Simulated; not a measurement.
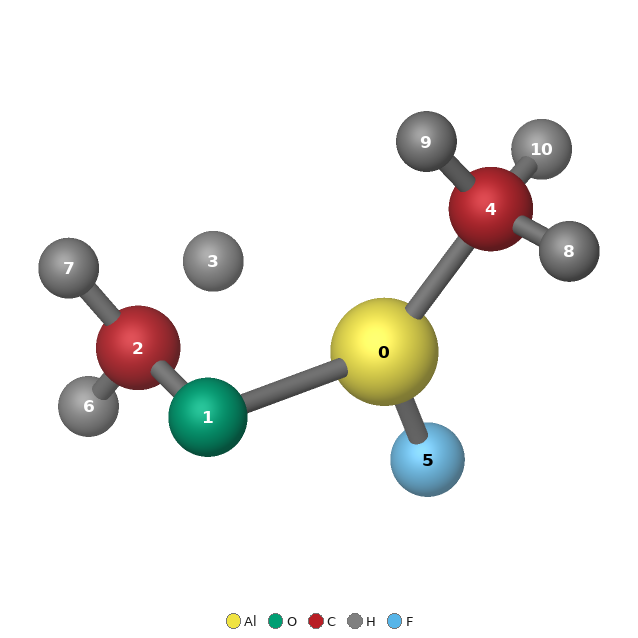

The structure as it stands in the input. Atoms are numbered from 0, in the order of the input.

The calculation was set up as follows.

```yaml
crystal:
  periodic: [false, false, false]
  atoms:
    - {symbol: Al, position_ang: [-0.468347, -0.672809, 0.260669]}
    - {symbol: O, position_ang: [1.445217, -0.885328, -0.753226]}
    - {symbol: C, position_ang: [1.890648, -0.042082, 0.181161]}
    - {symbol: H, position_ang: [0.915052, 0.614972, 0.929313]}
    - {symbol: C, position_ang: [-1.784977, 0.429398, -0.599454]}
    - {symbol: F, position_ang: [-0.693122, -1.797161, 1.459724]}
    - {symbol: H, position_ang: [2.458669, -0.474743, 1.032179]}
    - {symbol: H, position_ang: [2.386311, 0.885770, -0.177022]}
    - {symbol: H, position_ang: [-2.393598, -0.172623, -1.292598]}
    - {symbol: H, position_ang: [-1.295176, 1.226157, -1.179269]}
    - {symbol: H, position_ang: [-2.460777, 0.888449, 0.138423]}
basis:
  gaussian: {orbitals: def2-SVP}
hamiltonian: {xc: pbe0, dispersion: d4}
saddle:
  f_tol: 0.04
  max_steps: 70
  order_check: false
  mode_guess:
    - [-0.1894, 0.7400, 0.7995]
    - [0.8794, -0.0977, -0.4659]
    - [0.6999, -0.4713, -0.5367]
    - [-1.3899, -0.1710, 0.2032]
    - [0.0000, 0.0000, 0.0000]
    - [0.0000, 0.0000, 0.0000]
    - [0.0000, 0.0000, 0.0000]
    - [0.0000, 0.0000, 0.0000]
    - [0.0000, 0.0000, 0.0000]
    - [0.0000, 0.0000, 0.0000]
    - [0.0000, 0.0000, 0.0000]
```

Output (its end):

```
1094 factors; integrals over basis functions are off by at most 5.1e-4 eV
mean field -13515.63569830 eV, -496.6904506857 hartree, gradient 1.4e-6 eV, S^2 0.000000; 0 other end points of the search recorded, 0 dependent functions left out
the calculation of the forces begins
reference -13515.63573526 eV, -496.6904520438 hartree; 24, 24 occupied and 80, 80 virtual orbitals, 1094 factors
these checks for a lower state are left out or cut short: stability, starts, cluster_reference, orbital_swaps, neighbouring_geometries, increment
1094 factors; integrals over basis functions are off by at most 5.1e-4 eV
mean field -13515.63655252 eV, -496.6904820775 hartree, gradient 1.2e-6 eV, S^2 0.000000; 0 other end points of the search recorded, 0 dependent functions left out
the calculation of the forces begins
reference -13515.63658947 eV, -496.6904834356 hartree; 24, 24 occupied and 80, 80 virtual orbitals, 1094 factors
these checks for a lower state are left out or cut short: stability, starts, cluster_reference, orbital_swaps, neighbouring_geometries, increment
1094 factors; integrals over basis functions are off by at most 5.1e-4 eV
mean field -13515.63659777 eV, -496.6904837406 hartree, gradient 1.2e-6 eV, S^2 0.000000; 0 other end points of the search recorded, 0 dependent functions left out
the calculation of the forces begins
reference -13515.63663473 eV, -496.6904850988 hartree; 24, 24 occupied and 80, 80 virtual orbitals, 1094 factors
saddle step  54: F+E_penalty+E_count = -13515.72831355 eV  max|allowed force component| = 3.646e-2 eV/Å  curvature = +0.0113 eV/Å²  mode residual = 3.68e-1 eV/Å²  Δτ_max = 0.0458 Å  (21 rotations, 28 force calls, 466 SCF iters)  cluster: 3 rotations left out, max|force component along them| = 1.664e-7 eV/Å
Error: the saddle search stopped after 54 steps at a force within `saddle.f_tol`, on a geometry that it can call neither a saddle nor a minimum. The deciding curvature is +0.011 ± 0.107 eV/Å² (`saddle.curvature_tol` = 5.0e-2) with a residual of 3.68e-1 eV/Å² (`saddle.rotation.residual_tol` = 1.0e-1); the other curvature read beside it is +0.012 ± 0.062 eV/Å². A curvature within its tolerance of zero comes of noisy forces (tighten `saddle.dr2_threshold` and, under a hybrid functional on plane waves, `saddle.exx_energy_threshold`; in a Gaussian basis set `accuracy: high`), of a flat stretch of a valley (tighten `saddle.f_tol`), or of solves that end off the electron count, as they can under `cold` smearing where the levels leave a gap (set `scf.occupations.method` to `fixed`, `gaussian`, `fermi_dirac` or, not under a hybrid functional, `methfessel_paxton`). For a residual above its tolerance raise `saddle.rotation.max_rotations` and `saddle.rotation.max_unguided_rotations`, or loosen `saddle.rotation.residual_tol` where the forces' noise keeps it out of reach. The ± is a reading's asymmetry, taken as the error of a positive curvature. Such a curvature stays undecided where it or the other curvature read, less its own ±, is not over `saddle.curvature_tol`. A negative one must be confirmed at half of `saddle.amplitude`, with the atoms moved between the exchange–correlation grid's points (not under `hamiltonian.xc: hf`) and by an estimate at the nearby stationary point. Where `saddle.amplitude` is far under its default, raise it towards the default first. Otherwise see `saddle.amplitude`. From 32 of its steps this search moved with no negative curvature along its mode to follow. A search started from a geometry of this one does not count those moves and, where it converges, warns only of its own
F+E_penalty+E_count at the last step = -13515.72831355 eV
to start another search from the last step: its geometry and its mode (saddle.mode_guess, Cartesian):
  atoms:
    - { symbol: Al, position_ang: [-2.14199806, -0.04638113, 1.38749652] }
    - { symbol: O, position_ang: [3.40293573, -0.85679415, -1.58456603] }
    - { symbol: C, position_ang: [4.06274107, -0.38538310, -0.70491592] }
    - { symbol: H, position_ang: [-2.43551018, 0.76080632, 2.72056500] }
    - { symbol: C, position_ang: [-2.52894261, 0.50221881, -0.43545137] }
    - { symbol: F, position_ang: [-1.38410580, -1.52047227, 1.60116723] }
    - { symbol: H, position_ang: [4.13951197, -0.85995613, 0.30625521] }
    - { symbol: H, position_ang: [4.64605000, 0.56158599, -0.83572038] }
    - { symbol: H, position_ang: [-2.65645401, -0.37480395, -1.09009732] }
    - { symbol: H, position_ang: [-1.68044339, 1.08084382, -0.84151875] }
    - { symbol: H, position_ang: [-3.42388473, 1.13833579, -0.52331419] }
  mode_guess:
    - [0.00044641, -0.03900441, -0.01373491]
    - [0.14197552, -0.35719145, 0.07838313]
    - [-0.02291956, -0.00168985, 0.01414780]
    - [0.13704664, 0.03435956, -0.02466485]
    - [0.06127043, 0.03230234, -0.00985642]
    - [-0.27284675, -0.17488786, 0.02116258]
    - [0.39471306, -0.00703052, -0.01911094]
    - [-0.61420507, 0.35656838, -0.02298150]
    - [-0.04846279, 0.06867661, -0.03479364]
    - [0.10261466, -0.03626611, -0.02174618]
    - [0.12036746, 0.12416331, 0.03319491]
```

The run did not converge.

Time and hardware: the run behind this (11 atoms in its input) lasted 2.6 min of wall time on 4 threads (processor not recorded). The program was a development build.
